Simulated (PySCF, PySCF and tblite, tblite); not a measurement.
# triethylamine (C6H15N): conformers and averaged spectra

Which conformers does triethylamine (C6H15N) (`CCN(CC)CC`) populate, and what do their averaged NMR parameters look like?

Computed with tblite 0.8.0 (tight binding) and PySCF 2.14.0 (DFT, with response routines of our own); each step states its level. Atoms count from 0 throughout.

### 1 The starting structure

22 atoms, charge 0, multiplicity 1; geometry from: MMFF94s geometry.

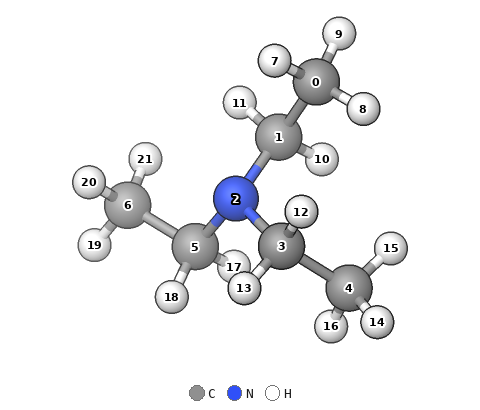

The starting geometry (carbon grey, nitrogen blue, hydrogen white), atoms numbered.

### 2 GFN2-xTB relaxation, conformer 1

The job: settings as JSON, then the geometry in Å.

```
{"job": {"xc": "GFN2-xTB", "basis": "xTB", "kind": "relax"}, "charge": 0, "multiplicity": 1}
C      2.348800    -0.478100     0.092600
C      1.049100     0.257300    -0.297800
N      0.015400     0.188100     0.747400
C     -0.387100    -1.169900     1.111800
C     -0.962700    -2.050000     0.014100
C     -1.174500     1.001900     0.380100
C     -0.900400     2.505700     0.454300
H      2.712000    -0.140600     1.075800
H      2.209300    -1.563700     0.119100
H      3.116700    -0.262600    -0.639900
H      0.686900    -0.131600    -1.250700
H      1.333400     1.294300    -0.454600
H      0.464700    -1.692700     1.579700
H     -1.117900    -1.123200     1.930800
H     -1.243000    -3.018700     0.413100
H     -0.237300    -2.218300    -0.780300
H     -1.860800    -1.602800    -0.426800
H     -1.542500     0.739700    -0.616500
H     -1.985600     0.801100     1.094100
H     -1.832900     3.056000     0.332900
H     -0.486800     2.787100     1.435800
H     -0.215000     2.840400    -0.322800
```

On the command line:

```console
OMP_NUM_THREADS=1 python ens_run.py task.json out
```

The driver reads the study from task.json and runs its stages one after another.

Output:

```text
step      E/eV     max force
  0    -637.09574    0.879
  1    -637.13541    0.356
  2    -637.14802    0.304
  3    -637.16428    0.285
  4    -637.17472    0.258
  5    -637.18035    0.126
  6    -637.18266    0.097
  7    -637.18404    0.074
  8    -637.18482    0.068
  9    -637.18533    0.049
 10    -637.18582    0.049
 11    -637.18642    0.059
 12    -637.18716    0.074
 13    -637.18798    0.067
 14    -637.18883    0.056
 15    -637.18968    0.064
 16    -637.19048    0.071
 17    -637.19114    0.077
 18    -637.19166    0.054
 19    -637.19209    0.050
 20    -637.19251    0.045
 21    -637.19293    0.050
 22    -637.19332    0.053
 23    -637.19366    0.040
 24    -637.19366    0.040
 25    -637.19383    0.035
 26    -637.19428    0.038
 27    -637.19445    0.039
 28    -637.19474    0.037
 29    -637.19495    0.035
 30    -637.19522    0.044
 31    -637.19547    0.044
 32    -637.19572    0.037
 33    -637.19597    0.036
 34    -637.19620    0.034
 35    -637.19641    0.030
 36    -637.19657    0.027
 37    -637.19672    0.027
 38    -637.19684    0.024
 39    -637.19694    0.026
 40    -637.19706    0.028
 41    -637.19722    0.031
 42    -637.19744    0.046
 43    -637.19770    0.046
 44    -637.19793    0.030
 45    -637.19812    0.037
 46    -637.19831    0.039
 47    -637.19851    0.037
 48    -637.19874    0.033
 49    -637.19895    0.030
 50    -637.19913    0.027
 51    -637.19926    0.023
 52    -637.19937    0.023
 53    -637.19948    0.028
 54    -637.19960    0.034
 55    -637.19974    0.031
 56    -637.19987    0.021
 57    -637.19996    0.019
 58    -637.20002    0.015
 59    -637.20007    0.016
 60    -637.20011    0.014
 61    -637.20014    0.012
 62    -637.20017    0.011
 63    -637.20020    0.013
 64    -637.20026    0.019
 65    -637.20037    0.030
 66    -637.20052    0.035
 67    -637.20073    0.035
 68    -637.20099    0.035
 69    -637.20133    0.037
 70    -637.20173    0.043
 71    -637.20206    0.039
 72    -637.20225    0.030
 73    -637.20240    0.026
 74    -637.20256    0.033
 75    -637.20277    0.038
 76    -637.20298    0.037
 77    -637.20314    0.031
 78    -637.20324    0.026
 79    -637.20335    0.027
 80    -637.20350    0.025
 81    -637.20372    0.025
 82    -637.20385    0.026
 83    -637.20397    0.025
 84    -637.20405    0.021
 85    -637.20412    0.026
 86    -637.20418    0.028
 87    -637.20424    0.020
 88    -637.20430    0.013
 89    -637.20434    0.014
 90    -637.20438    0.015
 91    -637.20441    0.012
 92    -637.20442    0.008
 93    -637.20444    0.009
 94    -637.20445    0.008
 95    -637.20446    0.008
 96    -637.20447    0.007
 97    -637.20448    0.006
 98    -637.20449    0.007
 99    -637.20450    0.007
100    -637.20451    0.005
101    -637.20452    0.005
102    -637.20452    0.005
103    -637.20453    0.005
104    -637.20453    0.004
105    -637.20453    0.004
106    -637.20454    0.005
107    -637.20454    0.004
108    -637.20455    0.005
109    -637.20455    0.004
110    -637.20456    0.004
111    -637.20456    0.004
112    -637.20457    0.006
113    -637.20457    0.007
114    -637.20458    0.005
115    -637.20458    0.005
116    -637.20459    0.004
117    -637.20459    0.005
118    -637.20460    0.005
119    -637.20460    0.003
```

Wall time 0.69 s (1 thread of Arm Neoverse V1, shared host).

The energy fell by 0.109 eV, and the atoms moved 0.19 Å (root mean square).

**GFN2-xTB relaxation, conformer 2**

The job: settings as JSON, then the geometry in Å.

```
{"job": {"xc": "GFN2-xTB", "basis": "xTB", "kind": "relax"}, "charge": 0, "multiplicity": 1}
C      0.266600     1.742100     1.764100
C     -0.137100     1.427600     0.315100
N     -0.002900    -0.021100     0.028100
C      1.400300    -0.380900    -0.197100
C      1.635500    -1.887100     0.001500
C     -0.831800    -0.373600    -1.156800
C     -2.310600    -0.477500    -0.819800
H      0.058900     2.804200     1.982300
H     -0.317300     1.139700     2.473500
H      1.316300     1.573000     1.962300
H      0.460900     2.022300    -0.375300
H     -1.173100     1.753100     0.212700
H      1.744600    -0.065600    -1.168100
H      2.050100     0.109800     0.540000
H      1.279000    -2.212700     0.976500
H      2.705800    -2.100900    -0.052800
H      1.141200    -2.479900    -0.771800
H     -0.675600     0.337900    -1.971400
H     -0.534500    -1.350300    -1.538800
H     -2.859100    -0.848000    -1.680200
H     -2.479400    -1.178200     0.010900
H     -2.748100     0.485400    -0.536000
```

Output:

```text
step      E/eV     max force
  0    -637.07059    1.126
  1    -637.12383    0.356
  2    -637.13417    0.331
  3    -637.14815    0.259
  4    -637.15932    0.291
  5    -637.16600    0.200
  6    -637.16797    0.072
  7    -637.16852    0.037
  8    -637.16852    0.037
  9    -637.16871    0.030
 10    -637.16921    0.043
 11    -637.16952    0.052
 12    -637.16996    0.041
 13    -637.17032    0.044
 14    -637.17082    0.051
 15    -637.17146    0.070
 16    -637.17222    0.079
 17    -637.17290    0.075
 18    -637.17348    0.053
 19    -637.17405    0.058
 20    -637.17466    0.055
 21    -637.17525    0.069
 22    -637.17576    0.059
 23    -637.17626    0.056
 24    -637.17685    0.067
 25    -637.17755    0.070
 26    -637.17826    0.068
 27    -637.17889    0.050
 28    -637.17943    0.051
 29    -637.17992    0.054
 30    -637.18035    0.063
 31    -637.18072    0.052
 32    -637.18103    0.037
 33    -637.18130    0.038
 34    -637.18154    0.061
 35    -637.18179    0.070
 36    -637.18206    0.057
 37    -637.18237    0.041
 38    -637.18267    0.040
 39    -637.18296    0.038
 40    -637.18323    0.038
 41    -637.18351    0.039
 42    -637.18374    0.043
 43    -637.18391    0.031
 44    -637.18402    0.022
 45    -637.18409    0.021
 46    -637.18415    0.018
 47    -637.18420    0.021
 48    -637.18425    0.021
 49    -637.18430    0.017
 50    -637.18436    0.016
 51    -637.18444    0.019
 52    -637.18454    0.029
 53    -637.18471    0.033
 54    -637.18499    0.047
 55    -637.18530    0.046
 56    -637.18557    0.037
 57    -637.18583    0.038
 58    -637.18616    0.045
 59    -637.18665    0.067
 60    -637.18737    0.076
 61    -637.18814    0.058
 62    -637.18876    0.051
 63    -637.18914    0.046
 64    -637.18935    0.032
 65    -637.18945    0.025
 66    -637.18955    0.018
 67    -637.18960    0.014
 68    -637.18963    0.011
 69    -637.18965    0.009
 70    -637.18967    0.006
 71    -637.18967    0.003
```

Wall time 0.46 s (1 thread of Arm Neoverse V1, shared host).

The energy fell by 0.119 eV, and the atoms moved 0.19 Å (root mean square).

### 3 GFN2-xTB relaxation, conformer 3

The job: settings as JSON, then the geometry in Å.

```
{"job": {"xc": "GFN2-xTB", "basis": "xTB", "kind": "relax"}, "charge": 0, "multiplicity": 1}
C      1.957500    -0.218000    -0.352700
C      0.673900    -0.195100    -1.208900
N     -0.591500    -0.034300    -0.500600
C     -0.795300    -0.829000     0.693700
C     -0.787700    -2.336600     0.422700
C     -1.042600     1.360000    -0.356700
C     -0.237000     2.241500     0.595800
H      2.073100     0.698600     0.245100
H      1.979700    -1.074900     0.329300
H      2.819900    -0.297700    -1.001000
H      0.634500    -1.148000    -1.754200
H      0.779300     0.564800    -1.975000
H     -0.056900    -0.599600     1.482800
H     -1.771200    -0.607500     1.135100
H      0.187000    -2.674800     0.069800
H     -1.536900    -2.592500    -0.329900
H     -1.028400    -2.886700     1.330700
H     -1.057300     1.834500    -1.341100
H     -2.086000     1.365900    -0.020800
H      0.765300     2.452100     0.213300
H     -0.747400     3.208000     0.729800
H     -0.142300     1.788700     1.592200
```

Output:

```text
step      E/eV     max force
  0    -637.09927    0.982
  1    -637.13249    0.333
  2    -637.14239    0.305
  3    -637.15759    0.308
  4    -637.16620    0.267
  5    -637.17115    0.159
  6    -637.17262    0.086
  7    -637.17335    0.050
  8    -637.17389    0.050
  9    -637.17434    0.057
 10    -637.17472    0.053
 11    -637.17512    0.050
 12    -637.17559    0.061
 13    -637.17607    0.058
 14    -637.17653    0.041
 15    -637.17695    0.048
 16    -637.17737    0.052
 17    -637.17778    0.051
 18    -637.17813    0.043
 19    -637.17841    0.040
 20    -637.17841    0.040
 21    -637.17854    0.032
 22    -637.17882    0.025
 23    -637.17890    0.024
 24    -637.17910    0.025
 25    -637.17924    0.024
 26    -637.17942    0.030
 27    -637.17956    0.026
 28    -637.17968    0.021
 29    -637.17978    0.021
 30    -637.17987    0.024
 31    -637.17996    0.019
 32    -637.18006    0.021
 33    -637.18018    0.028
 34    -637.18036    0.034
 35    -637.18058    0.035
 36    -637.18081    0.028
 37    -637.18099    0.023
 38    -637.18112    0.027
 39    -637.18127    0.027
 40    -637.18143    0.025
 41    -637.18158    0.022
 42    -637.18167    0.019
 43    -637.18172    0.017
 44    -637.18176    0.013
 45    -637.18180    0.018
 46    -637.18184    0.017
 47    -637.18187    0.014
 48    -637.18189    0.012
 49    -637.18191    0.011
 50    -637.18193    0.012
 51    -637.18195    0.009
 52    -637.18196    0.008
 53    -637.18197    0.008
 54    -637.18198    0.010
 55    -637.18200    0.010
 56    -637.18202    0.011
 57    -637.18204    0.008
 58    -637.18205    0.007
 59    -637.18206    0.007
 60    -637.18207    0.006
 61    -637.18208    0.006
 62    -637.18208    0.006
 63    -637.18209    0.006
 64    -637.18210    0.007
 65    -637.18211    0.008
 66    -637.18213    0.012
 67    -637.18215    0.015
 68    -637.18218    0.013
 69    -637.18220    0.008
 70    -637.18221    0.008
 71    -637.18222    0.008
 72    -637.18224    0.010
 73    -637.18224    0.005
 74    -637.18225    0.005
 75    -637.18226    0.005
 76    -637.18226    0.007
 77    -637.18227    0.007
 78    -637.18227    0.005
 79    -637.18228    0.005
 80    -637.18228    0.006
 81    -637.18229    0.010
 82    -637.18230    0.009
 83    -637.18231    0.005
 84    -637.18231    0.004
 85    -637.18232    0.005
 86    -637.18232    0.006
 87    -637.18233    0.007
 88    -637.18234    0.008
 89    -637.18234    0.008
 90    -637.18235    0.005
 91    -637.18235    0.003
```

It took 0.51 s on 1 thread of Arm Neoverse V1, shared host.

Relaxing gained 0.083 eV and moved the atoms by 0.08 Å on average (rms).

**GFN2-xTB relaxation, conformer 4**

The job: settings as JSON, then the geometry in Å.

```
{"job": {"xc": "GFN2-xTB", "basis": "xTB", "kind": "relax"}, "charge": 0, "multiplicity": 1}
C      2.413200    -0.834100     0.080300
C      0.975300    -1.331600    -0.140600
N     -0.023800    -0.303600     0.137400
C      0.001200     0.784100    -0.879800
C      0.345200     2.094900    -0.187500
C     -1.373100    -0.914300     0.237300
C     -2.402200     0.036800     0.836500
H      2.688200    -0.054900    -0.638500
H      2.534200    -0.422900     1.089600
H      3.108900    -1.659700    -0.027200
H      0.837200    -2.173400     0.565200
H      0.867500    -1.748900    -1.141200
H      0.730300     0.582100    -1.653000
H     -0.950800     0.884100    -1.398900
H      1.324000     2.061900     0.291700
H     -0.401100     2.364900     0.574300
H      0.375300     2.905300    -0.932800
H     -1.713900    -1.286400    -0.734900
H     -1.319800    -1.779900     0.913700
H     -3.344800    -0.494100     0.994900
H     -2.076400     0.414900     1.819400
H     -2.604900     0.894100     0.193200
```

Output:

```text
step      E/eV     max force
  0    -637.06889    1.048
  1    -637.12291    0.423
  2    -637.13358    0.240
  3    -637.14238    0.182
  4    -637.15008    0.266
  5    -637.15488    0.236
  6    -637.15746    0.113
  7    -637.15855    0.058
  8    -637.15910    0.054
  9    -637.15963    0.082
 10    -637.16033    0.088
 11    -637.16112    0.065
 12    -637.16181    0.052
 13    -637.16238    0.055
 14    -637.16296    0.066
 15    -637.16361    0.063
 16    -637.16420    0.050
 17    -637.16466    0.045
 18    -637.16508    0.047
 19    -637.16562    0.060
 20    -637.16624    0.065
 21    -637.16677    0.051
 22    -637.16716    0.045
 23    -637.16752    0.052
 24    -637.16792    0.052
 25    -637.16835    0.049
 26    -637.16873    0.051
 27    -637.16905    0.037
 28    -637.16905    0.037
 29    -637.16919    0.030
 30    -637.16948    0.024
 31    -637.16955    0.025
 32    -637.16970    0.022
 33    -637.16979    0.021
 34    -637.16991    0.025
 35    -637.17001    0.023
 36    -637.17011    0.027
 37    -637.17020    0.029
 38    -637.17029    0.023
 39    -637.17037    0.021
 40    -637.17047    0.021
 41    -637.17059    0.025
 42    -637.17072    0.025
 43    -637.17085    0.029
 44    -637.17099    0.034
 45    -637.17112    0.026
 46    -637.17127    0.028
 47    -637.17142    0.026
 48    -637.17157    0.029
 49    -637.17174    0.029
 50    -637.17194    0.035
 51    -637.17215    0.032
 52    -637.17235    0.032
 53    -637.17254    0.040
 54    -637.17273    0.027
 55    -637.17289    0.028
 56    -637.17302    0.025
 57    -637.17312    0.027
 58    -637.17319    0.021
 59    -637.17324    0.013
 60    -637.17326    0.011
 61    -637.17328    0.010
 62    -637.17330    0.011
 63    -637.17333    0.010
 64    -637.17335    0.011
 65    -637.17338    0.010
 66    -637.17341    0.014
 67    -637.17346    0.014
 68    -637.17351    0.014
 69    -637.17356    0.012
 70    -637.17359    0.014
 71    -637.17361    0.014
 72    -637.17363    0.010
 73    -637.17365    0.009
 74    -637.17368    0.009
 75    -637.17369    0.006
 76    -637.17370    0.007
 77    -637.17371    0.007
 78    -637.17372    0.006
 79    -637.17373    0.007
 80    -637.17374    0.006
 81    -637.17375    0.006
 82    -637.17375    0.005
 83    -637.17376    0.005
 84    -637.17376    0.004
 85    -637.17376    0.005
 86    -637.17377    0.004
 87    -637.17377    0.004
 88    -637.17378    0.005
 89    -637.17378    0.004
 90    -637.17379    0.004
```

It took 0.52 s on 1 thread of Arm Neoverse V1, shared host.

Relaxing gained 0.105 eV and moved the atoms by 0.11 Å on average (rms).

(Continued in part 2 of 3.)
